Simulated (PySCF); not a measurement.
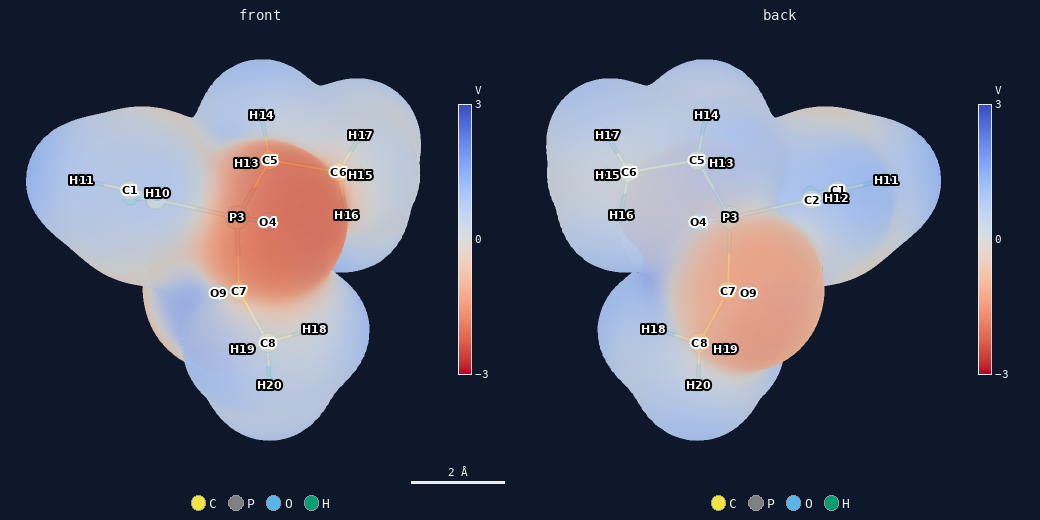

C6H11O2P. The electrostatic potential painted on the density surface at 0.002 e/bohr³, seen from the front and from behind; the colour scale runs from red (negative) to blue (positive).

Geometry: GFN2-xTB.

All numbers below come from PySCF 2.14.0, PBE0/pcSseg-1, SCF density, gas phase, non-relativistic.

The calculation's input:

```
{"job": {"kind": "nmr", "xc": "PBE0", "basis": "pcSseg-1"}, "charge": 0, "multiplicity": 1}
C     -1.581139    -2.642800    -0.200429
C     -1.108917    -1.586764    -0.840397
P     -0.266392    -0.289915     0.106782
O     -0.143768    -0.538528     1.548952
C     -1.146155     1.267406    -0.344170
C     -0.490525     2.432399     0.381011
C      1.380338    -0.123760    -0.788416
C      2.540020    -0.383624     0.108046
O      1.428215     0.160200    -1.954247
H     -1.465471    -2.715935     0.870169
H     -2.090357    -3.452749    -0.698007
H     -1.181588    -1.455094    -1.909686
H     -1.121910     1.401838    -1.425323
H     -2.183817     1.142213    -0.022120
H     -0.415075     2.207145     1.444017
H      0.512397     2.608145    -0.006538
H     -1.073066     3.343182     0.257392
H      2.479089     0.302891     0.953027
H      2.433252    -1.388369     0.518187
H      3.489722    -0.277205    -0.410981
```

Launched as:

```sh
OMP_NUM_THREADS=1 python probes_run.py task.json out
```

Question: Describe the electrostatic potential map.

Answer: The most negative region (about −2.1 V) lies over O4, the most positive (about +1.1 V) over P3, C7 and H11. O4 is a likely acceptor of a hydrogen bond.

Time and hardware: the PBE0/pcSseg-1 NMR shielding run behind this (20 atoms in its input) needed 55 s (wall time) on one thread of Arm Neoverse V1, with a peak memory of 1 GiB. The host was shared, so the time is rough.
